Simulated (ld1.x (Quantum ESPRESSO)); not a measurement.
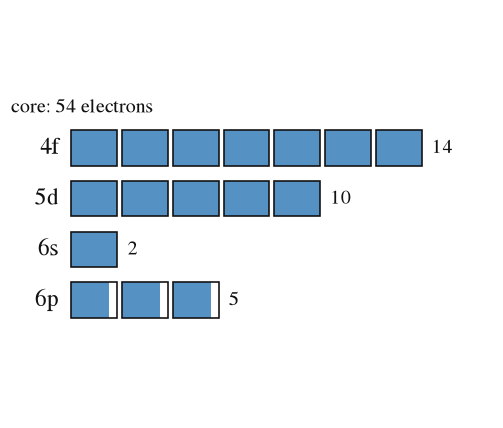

Figure 1. The valence shells of the reference configuration: a box for each of the 2l + 1 orbitals, shaded by the share of the shell that is filled, with the electron count at the right.

## Pseudopotential generation: At (part 1 of 2)

Astatine (At, Z = 85), core [Xe], reference valence 4f14 5d10 6s2 6p5, valence charge 31. Computed at this level: TM potential, PBE, scalar-relativistic, made with ld1.x (Quantum ESPRESSO) 7.5.

### Output
```
     Program LD1 v.7.5
     --------------------------- All-electron run ----------------------------

     At
     scalar relativistic calculation

     atomic number is 85.00
     dft =PBE   lsd =0 sic =0 latt =0  beta=0.20 tr2=1.0E-14
     Exchange-correlation= PBE
                           (   1   4   3   4   0   0   0)
     mesh =1285 r(mesh) = 100.21809 a.u. xmin = -7.00 dx = 0.01250
     1 Ry =  13.60569312 eV, c = 137.03599908

     n l     nl                  e(Ry)          e(Ha)          e(eV)
     1 0     1S 1( 2.00)     -7051.8143     -3525.9072    -95944.8215
     2 0     2S 1( 2.00)     -1278.3993      -639.1996    -17393.5081
     2 1     2P 1( 6.00)     -1086.8586      -543.4293    -14787.4641
     3 0     3S 1( 2.00)      -311.9139      -155.9569     -4243.8047
     3 1     3P 1( 6.00)      -257.5942      -128.7971     -3504.7476
     4 0     4S 1( 2.00)       -73.4660       -36.7330      -999.5559
     4 1     4P 1( 6.00)       -55.6838       -27.8419      -757.6169
     3 2     3D 1(10.00)      -204.8386      -102.4193     -2786.9709
     5 0     5S 1( 2.00)       -13.7093        -6.8546      -186.5245
     5 1     5P 1( 6.00)        -8.5867        -4.2934      -116.8281
     4 2     4D 1(10.00)       -35.9179       -17.9590      -488.6882
     4 3     4F 1(14.00)       -14.2949        -7.1475      -194.4923
     5 2     5D 1(10.00)        -2.9123        -1.4561       -39.6237
     6 0     6S 1( 2.00)        -1.4240        -0.7120       -19.3740
     6 1     6P 1( 5.00)        -0.4900        -0.2450        -6.6669

     final scf error:  7.9E-16 reached in  26 iterations

     Etot =  -45735.860677 Ry,  -22867.930338 Ha, -622268.085087 eV

     Ekin =   52288.473810 Ry,   26144.236905 Ha,  711420.928535 eV
     Encl = -114639.010834 Ry,  -57319.505417 Ha,-1559743.201325 eV
     Eh   =   17436.947746 Ry,    8718.473873 Ha,  237241.760040 eV
     Exc  =    -822.271400 Ry,    -411.135700 Ha,  -11187.572337 eV

     normalization and overlap integrals

     s(1S/1S) =  1.000000  <r> =   0.0153  <r2> =    0.0003  r(max) =   0.0093
     s(2S/2S) =  1.000000  <r> =   0.0643  <r2> =    0.0049  r(max) =   0.0541
     s(2P/2P) =  1.000000  <r> =   0.0588  <r2> =    0.0042  r(max) =   0.0454
     s(3S/3S) =  1.000000  <r> =   0.1659  <r2> =    0.0315  r(max) =   0.1526
     s(3P/3P) =  1.000000  <r> =   0.1685  <r2> =    0.0329  r(max) =   0.1545
     s(4S/4S) =  1.000000  <r> =   0.3632  <r2> =    0.1488  r(max) =   0.3438
     s(4P/4P) =  1.000000  <r> =   0.3884  <r2> =    0.1713  r(max) =   0.3614
     s(3D/3D) =  1.000000  <r> =   0.1528  <r2> =    0.0273  r(max) =   0.1265
     s(5S/5S) =  1.000000  <r> =   0.7885  <r2> =    0.6956  r(max) =   0.7370
     s(5P/5P) =  1.000000  <r> =   0.8950  <r2> =    0.9011  r(max) =   0.8248
     s(4D/4D) =  1.000000  <r> =   0.4064  <r2> =    0.1903  r(max) =   0.3706
     s(4F/4F) =  1.000000  <r> =   0.4177  <r2> =    0.2071  r(max) =   0.3270
     s(5D/5D) =  1.000000  <r> =   1.1226  <r2> =    1.4476  r(max) =   0.9703
     s(6S/6S) =  1.000000  <r> =   1.9533  <r2> =    4.3023  r(max) =   1.7029
     s(6P/6P) =  1.000000  <r> =   2.6349  <r2> =    7.9908  r(max) =   2.1866

     ------------------------ End of All-electron run ------------------------

     --------------------- Generating NC pseudopotential ---------------------

      Generating local potential from pseudized AE potential:
      Matching radius rcloc =   0.6500

      Local pseudo, rcloc= 0.642 Estimated cut-off energy=    59.24 Ry

      Computing core charge for nlcc:

       r > 0.70 : true rho core
      Core charge pseudized with two Bessel functions
      Integrated core pseudo-charge :  17.75

      Wfc   6S  rcut= 1.360  Using Troullier-Martins method

      Wfc   6P  rcut= 1.661  Using Troullier-Martins method

      Wfc   5D  rcut= 1.503  Using Troullier-Martins method

      Wfc   4F  rcut= 0.596  Using Troullier-Martins method

     ------------------- End of pseudopotential generation -------------------

     --------------------------- All-electron run ----------------------------

     At
     scalar relativistic calculation

     atomic number is 85.00
     dft =PBE   lsd =0 sic =0 latt =0  beta=0.20 tr2=1.0E-14
     Exchange-correlation= PBE
                           (   1   4   3   4   0   0   0)
     mesh =1285 r(mesh) = 100.21809 a.u. xmin = -7.00 dx = 0.01250
     1 Ry =  13.60569312 eV, c = 137.03599908

     n l     nl                  e(Ry)          e(Ha)          e(eV)
     1 0     1S 1( 2.00)     -7051.8143     -3525.9072    -95944.8215
     2 0     2S 1( 2.00)     -1278.3993      -639.1996    -17393.5081
     2 1     2P 1( 6.00)     -1086.8586      -543.4293    -14787.4641
     3 0     3S 1( 2.00)      -311.9139      -155.9569     -4243.8047
     3 1     3P 1( 6.00)      -257.5942      -128.7971     -3504.7476
     4 0     4S 1( 2.00)       -73.4660       -36.7330      -999.5559
     4 1     4P 1( 6.00)       -55.6838       -27.8419      -757.6169
     3 2     3D 1(10.00)      -204.8386      -102.4193     -2786.9709
     5 0     5S 1( 2.00)       -13.7093        -6.8546      -186.5245
     5 1     5P 1( 6.00)        -8.5867        -4.2934      -116.8281
     4 2     4D 1(10.00)       -35.9179       -17.9590      -488.6882
     4 3     4F 1(14.00)       -14.2949        -7.1475      -194.4923
     5 2     5D 1(10.00)        -2.9123        -1.4561       -39.6237
     6 0     6S 1( 2.00)        -1.4240        -0.7120       -19.3740
     6 1     6P 1( 5.00)        -0.4900        -0.2450        -6.6669

     final scf error:  7.9E-16 reached in  26 iterations

     Etot =  -45735.860677 Ry,  -22867.930338 Ha, -622268.085087 eV

     Ekin =   52288.473810 Ry,   26144.236905 Ha,  711420.928535 eV
     Encl = -114639.010834 Ry,  -57319.505417 Ha,-1559743.201325 eV
     Eh   =   17436.947746 Ry,    8718.473873 Ha,  237241.760040 eV
     Exc  =    -822.271400 Ry,    -411.135700 Ha,  -11187.572337 eV

     normalization and overlap integrals

     s(1S/1S) =  1.000000  <r> =   0.0153  <r2> =    0.0003  r(max) =   0.0093
     s(2S/2S) =  1.000000  <r> =   0.0643  <r2> =    0.0049  r(max) =   0.0541
     s(2P/2P) =  1.000000  <r> =   0.0588  <r2> =    0.0042  r(max) =   0.0454
     s(3S/3S) =  1.000000  <r> =   0.1659  <r2> =    0.0315  r(max) =   0.1526
     s(3P/3P) =  1.000000  <r> =   0.1685  <r2> =    0.0329  r(max) =   0.1545
     s(4S/4S) =  1.000000  <r> =   0.3632  <r2> =    0.1488  r(max) =   0.3438
     s(4P/4P) =  1.000000  <r> =   0.3884  <r2> =    0.1713  r(max) =   0.3614
     s(3D/3D) =  1.000000  <r> =   0.1528  <r2> =    0.0273  r(max) =   0.1265
     s(5S/5S) =  1.000000  <r> =   0.7885  <r2> =    0.6956  r(max) =   0.7370
     s(5P/5P) =  1.000000  <r> =   0.8950  <r2> =    0.9011  r(max) =   0.8248
     s(4D/4D) =  1.000000  <r> =   0.4064  <r2> =    0.1903  r(max) =   0.3706
     s(4F/4F) =  1.000000  <r> =   0.4177  <r2> =    0.2071  r(max) =   0.3270
     s(5D/5D) =  1.000000  <r> =   1.1226  <r2> =    1.4476  r(max) =   0.9703
     s(6S/6S) =  1.000000  <r> =   1.9533  <r2> =    4.3023  r(max) =   1.7029
     s(6P/6P) =  1.000000  <r> =   2.6349  <r2> =    7.9908  r(max) =   2.1866

     ------------------------ End of All-electron run ------------------------

     Computing logarithmic derivative in   1.80150
     Computing logarithmic derivative in   1.80150
     Computing the partial wave expansion
     R is outside the sphere for l=    0 j= 0.00
     R is outside the sphere for l=    1 j= 0.00
     R is outside the sphere for l=    2 j= 0.00
     R is outside the sphere for l=    3 j= 0.00

     ---------------------- Testing the pseudopotential ----------------------

     At
     scalar relativistic calculation

     atomic number is 85.00   valence charge is 31.00
     dft =PBE   lsd =0 sic =0 latt =0  beta=0.20 tr2=1.0E-14
     mesh =1285 r(mesh) = 100.21809 xmin = -7.00 dx = 0.01250

     n l     nl             e AE (Ry)        e PS (Ry)    De AE-PS (Ry)
     4 3     4F   1(14.00)      -14.29492      -14.29513        0.00021
     3 2     5D   1(10.00)       -2.91229       -2.91230        0.00002
     1 0     6S   1( 2.00)       -1.42396       -1.42394       -0.00002
     2 1     6P   1( 5.00)       -0.49001       -0.48999       -0.00001

     eps = 3.8E-15  iter =  6

     Etot =  -45735.860677 Ry,  -22867.930338 Ha, -622268.085087 eV
     Etotps = -1222.033131 Ry,    -611.016565 Ha,  -16626.607765 eV

     Ekin =    1749.073181 Ry,     874.536590 Ha,   23797.352950 eV
     Encl =   -3226.107629 Ry,   -1613.053814 Ha,  -43893.430378 eV
     Ehrt =     952.055464 Ry,     476.027732 Ha,   12953.374481 eV
     Ecxc =    -153.477462 Ry,     -76.738731 Ha,   -2088.167255 eV
     (Ecc =     -49.421965 Ry,     -24.710983 Ha,    -672.420093 eV)
     Epseu=    -543.576685 Ry,    -271.788342 Ha,   -7395.737564 eV

     ---------------------- End of pseudopotential test ----------------------
```

### Output of the test run (extracts)
```
     ---------------------- Testing the pseudopotential ----------------------

     At
     scalar relativistic calculation

     atomic number is 85.00   valence charge is 31.00
     dft =PBE   lsd =0 sic =0 latt =0  beta=0.20 tr2=1.0E-14
     mesh =1285 r(mesh) = 100.21809 xmin = -7.00 dx = 0.01250

     n l     nl             e AE (Ry)        e PS (Ry)    De AE-PS (Ry)
     4 3     4F   1(14.00)      -14.29492      -14.29513        0.00021
     3 2     5D   1(10.00)       -2.91229       -2.91230        0.00002
     1 0     6S   1( 2.00)       -1.42396       -1.42394       -0.00002
     2 1     6P   1( 5.00)       -0.49001       -0.48999       -0.00001

     eps = 1.9E-15  iter =  8

     Etot =  -45735.860677 Ry,  -22867.930339 Ha, -622268.085088 eV
     Etotps = -1222.033131 Ry,    -611.016565 Ha,  -16626.607760 eV

     Ekin =    1749.073187 Ry,     874.536593 Ha,   23797.353031 eV
     Encl =   -3226.107631 Ry,   -1613.053815 Ha,  -43893.430405 eV
     Ehrt =     952.055465 Ry,     476.027732 Ha,   12953.374487 eV
     Ecxc =    -153.477462 Ry,     -76.738731 Ha,   -2088.167255 eV
     (Ecc =     -49.421965 Ry,     -24.710983 Ha,    -672.420093 eV)
     Epseu=    -543.576689 Ry,    -271.788344 Ha,   -7395.737617 eV

     ---------------------- End of pseudopotential test ----------------------

     ---------------------- Testing the pseudopotential ----------------------

     At
     scalar relativistic calculation

     atomic number is 85.00   valence charge is 31.00
     dft =PBE   lsd =0 sic =0 latt =0  beta=0.20 tr2=1.0E-14
     mesh =1285 r(mesh) = 100.21809 xmin = -7.00 dx = 0.01250

     n l     nl             e AE (Ry)        e PS (Ry)    De AE-PS (Ry)
     4 3     4F   1(14.00)      -14.95863      -14.95596       -0.00267
     3 2     5D   1(10.00)       -3.57084       -3.57105        0.00021
     1 0     6S   1( 2.00)       -2.04817       -2.04852        0.00034
     2 1     6P   1( 4.00)       -1.06332       -1.06352        0.00020

     eps = 7.1E-15  iter = 10

     Etot =  -45735.090097 Ry,  -22867.545049 Ha, -622257.600817 eV
     Etotps = -1221.262078 Ry,    -610.631039 Ha,  -16616.117060 eV
     dEtot_ae =       0.770580 Ry
     dEtot_ps =       0.771052 Ry,   Delta E=      -0.000472 Ry

     Ekin =    1748.795057 Ry,     874.397528 Ha,   23793.568876 eV
     Encl =   -3205.658579 Ry,   -1602.829290 Ha,  -43615.206887 eV
     Ehrt =     932.218984 Ry,     466.109492 Ha,   12683.485424 eV
     Ecxc =    -152.928408 Ry,     -76.464204 Ha,   -2080.696988 eV
     (Ecc =     -49.421965 Ry,     -24.710983 Ha,    -672.420093 eV)
     Epseu=    -543.689132 Ry,    -271.844566 Ha,   -7397.267484 eV

     ---------------------- End of pseudopotential test ----------------------

     ---------------------- Testing the pseudopotential ----------------------

     At
     scalar relativistic calculation

     atomic number is 85.00   valence charge is 31.00
     dft =PBE   lsd =0 sic =0 latt =0  beta=0.20 tr2=1.0E-14
     mesh =1285 r(mesh) = 100.21809 xmin = -7.00 dx = 0.01250

     n l     nl             e AE (Ry)        e PS (Ry)    De AE-PS (Ry)
     4 3     4F   1(14.00)      -15.70901      -15.69916       -0.00984  !
     3 2     5D   1(10.00)       -4.31089       -4.31026       -0.00063
     1 0     6S   1( 2.00)       -2.73701       -2.73769        0.00067
     2 1     6P   1( 3.00)       -1.69580       -1.69614        0.00034

     eps = 1.0E-15  iter = 11

     Etot =  -45733.715500 Ry,  -22866.857750 Ha, -622238.898465 eV
     Etotps = -1219.886500 Ry,    -609.943250 Ha,  -16597.401362 eV
     dEtot_ae =       2.145177 Ry
     dEtot_ps =       2.146631 Ry,   Delta E=      -0.001453 Ry

     Ekin =    1748.409283 Ry,     874.204642 Ha,   23788.320164 eV
     Encl =   -3182.660855 Ry,   -1591.330428 Ha,  -43302.306913 eV
     Ehrt =     910.636882 Ry,     455.318441 Ha,   12389.845958 eV
     Ecxc =    -152.307157 Ry,     -76.153579 Ha,   -2072.244439 eV
     (Ecc =     -49.421965 Ry,     -24.710983 Ha,    -672.420093 eV)
     Epseu=    -543.964653 Ry,    -271.982326 Ha,   -7401.016132 eV

     ---------------------- End of pseudopotential test ----------------------

     ---------------------- Testing the pseudopotential ----------------------

     At
     scalar relativistic calculation

     atomic number is 85.00   valence charge is 31.00
     dft =PBE   lsd =0 sic =0 latt =0  beta=0.20 tr2=1.0E-14
     mesh =1285 r(mesh) = 100.21809 xmin = -7.00 dx = 0.01250

     n l     nl             e AE (Ry)        e PS (Ry)    De AE-PS (Ry)
     4 3     4F   1(14.00)      -16.53087      -16.50808       -0.02279  !
     3 2     5D   1(10.00)       -5.11648       -5.11321       -0.00327
     1 0     6S   1( 2.00)       -3.47531       -3.47600        0.00068
     2 1     6P   1( 2.00)       -2.37418       -2.37426        0.00008

     eps = 1.6E-15  iter = 11

     Etot =  -45731.684975 Ry,  -22865.842487 Ha, -622211.271761 eV
     Etotps = -1217.854678 Ry,    -608.927339 Ha,  -16569.757019 eV
     dEtot_ae =       4.175703 Ry
     dEtot_ps =       4.178452 Ry,   Delta E=      -0.002750 Ry

     Ekin =    1747.934373 Ry,     873.967187 Ha,   23781.858683 eV
     Encl =   -3157.626825 Ry,   -1578.813412 Ha,  -42961.701574 eV
     Ehrt =     887.902233 Ry,     443.951117 Ha,   12080.525309 eV
     Ecxc =    -151.640823 Ry,     -75.820411 Ha,   -2063.178501 eV
     (Ecc =     -49.421965 Ry,     -24.710983 Ha,    -672.420093 eV)
     Epseu=    -544.423637 Ry,    -272.211819 Ha,   -7407.260936 eV

     ---------------------- End of pseudopotential test ----------------------
```

(Continued in part 2.) Outcome of the run: generated, with a ghost state; 4f isn't converged at 400 Ry in the Bessel test.

Cost: the run behind this took 1.7 s on one thread (processor not recorded).
